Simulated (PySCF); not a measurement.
# C$_{6}$H$_{14}$GeO: NMR shielding calculation

System: C$_{6}$H$_{14}$GeO.
Method: GIAO CAM-B3LYP/6-31G* NMR shielding, non-relativistic, gas phase (PySCF 2.14.0).

The geometry comes from this level: GFN2-xTB. Figures and captions count atoms from 1; the log counts them from 0 in places.

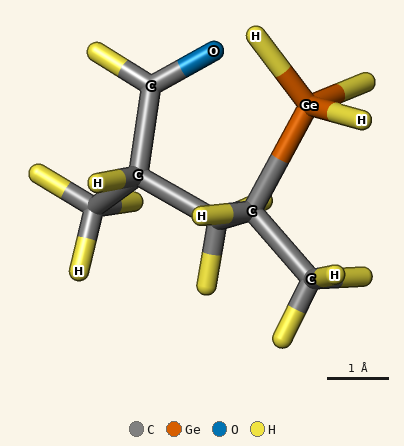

The input geometry (stick view, seen at a tilt). Sticks mark near contacts. Bond lengths as drawn: C–C 1.50 to 1.53 Å, C–Ge 2.00 Å, C–H 1.09 to 1.11 Å, C–O 1.20 Å and Ge–H 1.49 to 1.52 Å.

Input file:
```
{"job": {"xc": "CAM-B3LYP", "basis": "6-31G*", "kind": "nmr", "pop": true}, "charge": 0, "multiplicity": 1}
C     -2.192987     1.313789    -0.132629
C     -1.163814     0.270033     0.295588
Ge    -1.826449    -1.526730    -0.285768
C      0.209285     0.661942    -0.251612
C      1.392251     0.005340     0.461614
C      2.708356     0.734155     0.170980
C      1.537943    -1.439495     0.091796
O      0.757194    -2.073464    -0.561640
H     -1.912054     2.308360     0.215477
H     -3.173474     1.073692     0.273840
H     -2.273902     1.342773    -1.218351
H     -1.113669     0.279326     1.390494
H     -3.325917    -1.494148    -0.068594
H     -1.639111    -1.774519    -1.742545
H     -1.364667    -2.690842     0.529699
H      0.259213     0.416604    -1.315724
H      0.322991     1.746958    -0.159365
H      1.221732     0.025059     1.546741
H      2.902547     0.746828    -0.899148
H      3.541974     0.243981     0.669099
H      2.654621     1.761539     0.521904
H      2.467526    -1.911800     0.467295
```

The first line tells a small driver script what to run in PySCF; the rest is the geometry in Å.

Run on 1 CPU thread, shared host.

Command:
```bash
OMP_NUM_THREADS=1 python <driver script> task.json out
```

Output:
```
coarse grid: 78288 points
cycle   1  E = -2388.7688992812  dE =  4.670e-01  |g| = 8.669e-01  |ddm| = 4.055e+00
cycle   2  E = -2388.5706012029  dE =  1.983e-01  |g| = 1.378e+00  |ddm| = 1.828e+00
cycle   3  E = -2388.9146947341  dE = -3.441e-01  |g| = 1.367e-01  |ddm| = 1.253e+00
cycle   4  E = -2388.9177146734  dE = -3.020e-03  |g| = 5.516e-02  |ddm| = 1.326e-01
cycle   5  E = -2388.9182085633  dE = -4.939e-04  |g| = 7.915e-03  |ddm| = 5.306e-02
cycle   6  E = -2388.9182224435  dE = -1.388e-05  |g| = 3.306e-03  |ddm| = 1.113e-02
cycle   7  E = -2388.9182251174  dE = -2.674e-06  |g| = 8.760e-04  |ddm| = 4.635e-03
final grid: 166704 points
cycle   8  E = -2388.9182022314  dE = -6.823e-08  |g| = 9.787e-04  |ddm| = 2.642e-03
cycle   9  E = -2388.9182020115  dE =  2.199e-07  |g| = 1.512e-03  |ddm| = 1.792e-03
cycle  10  E = -2388.9182024417  dE = -4.302e-07  |g| = 1.165e-04  |ddm| = 1.187e-03
cycle  11  E = -2388.9182024451  dE = -3.412e-09  |g| = 4.261e-05  |ddm| = 1.190e-04
cycle  12  E = -2388.9182024457  dE = -5.421e-10  |g| = 1.076e-05  |ddm| = 9.505e-05
```

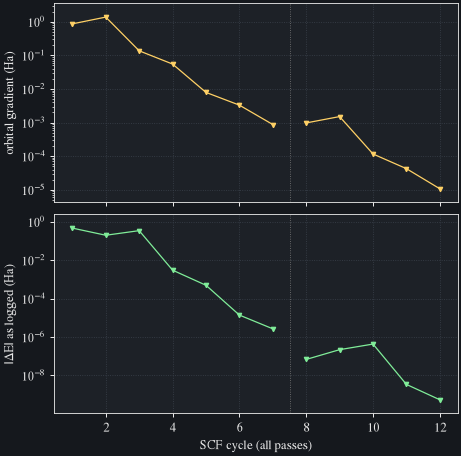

Convergence of the self-consistent field: orbital gradient and size of the energy change against the SCF cycle. The dotted line marks the change from a coarse to the final integration grid. The first 7 cycles use a coarse grid, the final grid takes over at cycle 8, and the field converges after 12 cycles in all.

```
converged SCF energy = -2388.9182024457

GIAO shielding tensors (ppm)
atom      isotropic    diamagn.    paramagn.     s11        s22        s33       span
  0 C      170.914     246.816     -75.902    147.560    173.294    191.887     44.327
  1 C      170.968     239.873     -68.904    161.269    169.969    181.667     20.398
  2 Ge    1677.965    2758.756   -1080.791   1597.615   1627.065   1809.214    211.598
  3 C      156.090     246.655     -90.565    133.863    154.555    179.851     45.988
  4 C      147.761     248.353    -100.592    123.331    153.007    166.945     43.614
  5 C      178.475     247.035     -68.560    164.503    176.581    194.340     29.837
  6 C       -0.262     250.209    -250.471    -86.309    -18.073    103.597    189.907
  7 O     -268.818     401.323    -670.141   -809.013   -366.545    369.106   1178.119
  8 H       31.410      30.709       0.701     26.792     29.510     37.929     11.137
  9 H       31.025      30.041       0.984     25.544     29.899     37.631     12.087
 10 H       31.230      30.664       0.566     27.569     29.522     36.597      9.028
 11 H       31.465      31.702      -0.238     27.974     29.970     36.449      8.475
 12 H       28.830      30.192      -1.362     21.445     24.543     40.502     19.058
 13 H       28.370      31.040      -2.670     22.332     23.556     39.223     16.891
 14 H       28.648      30.968      -2.320     21.602     24.528     39.815     18.214
 15 H       30.410      33.798      -3.388     27.273     30.786     33.170      5.896
 16 H       31.093      33.742      -2.649     24.944     32.790     35.545     10.601
 17 H       30.314      32.703      -2.389     25.353     32.606     32.983      7.630
 18 H       31.609      30.326       1.283     27.186     30.634     37.008      9.822
 19 H       30.991      29.705       1.285     26.836     28.350     37.786     10.950
 20 H       31.238      30.141       1.098     27.122     30.102     36.491      9.368
 21 H       22.561      27.949      -5.388     19.961     21.363     26.360      6.399
```

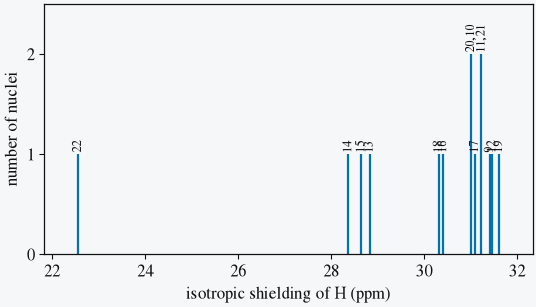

Isotropic shieldings of the hydrogen nuclei in this fixed geometry, labelled by atom number; shielding grows to the right, so chemical shift grows to the left. The least shielded is H22 (22.6 ppm), the most shielded H19 (31.6 ppm).

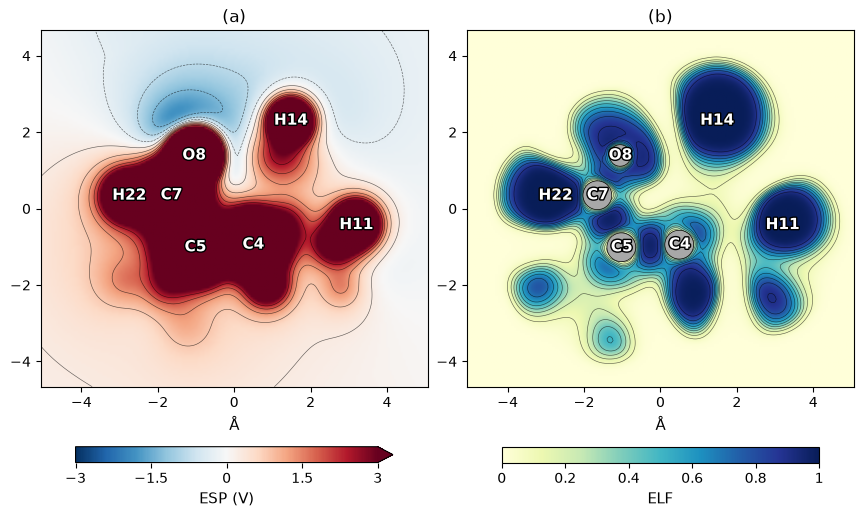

(a) electrostatic potential; (b) ELF on the plane of atoms C5, C7 and O8. Grey discs, where drawn, cover atomic cores. Atoms in the plane: C, O and H. C–O (1.20 Å): the ELF peaks at about 0.85 between the atoms (a multiple bond by its length, whose ELF region spreads away from the axis).

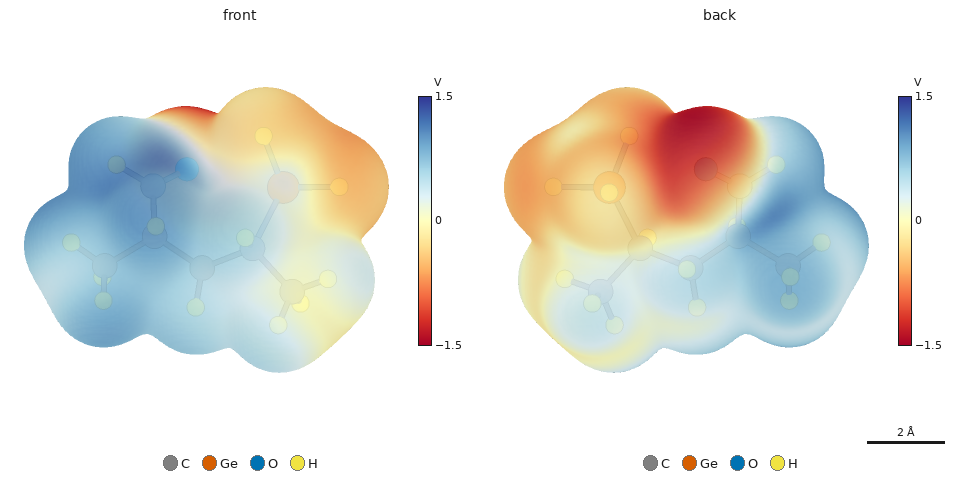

The electrostatic potential painted on the density surface at 0.002 e/bohr³, seen at a tilt and from behind; the colour scale runs from red (negative) to blue (positive). Its dipole moment is 3.65 D.

Key numbers:

- outcome: converged
- total energy: −2388.918202 hartree
- HOMO: −8.58 eV
- LUMO: 0.68 eV
- dipole moment: 3.65 D
- isotropic shielding, C: −0.3 to 178.5 ppm
- isotropic shielding, Ge: 1678.0 ppm
- isotropic shielding, O: −268.8 ppm
- isotropic shielding, H: 22.6 to 31.6 ppm
- wall time: 50 s
- peak memory: 0.91 GiB

Remarks:

Spin–orbit coupling is left out, which matters for the heavy atoms.

Hardware: one thread of Arm Neoverse V1. The machine was shared with other jobs.
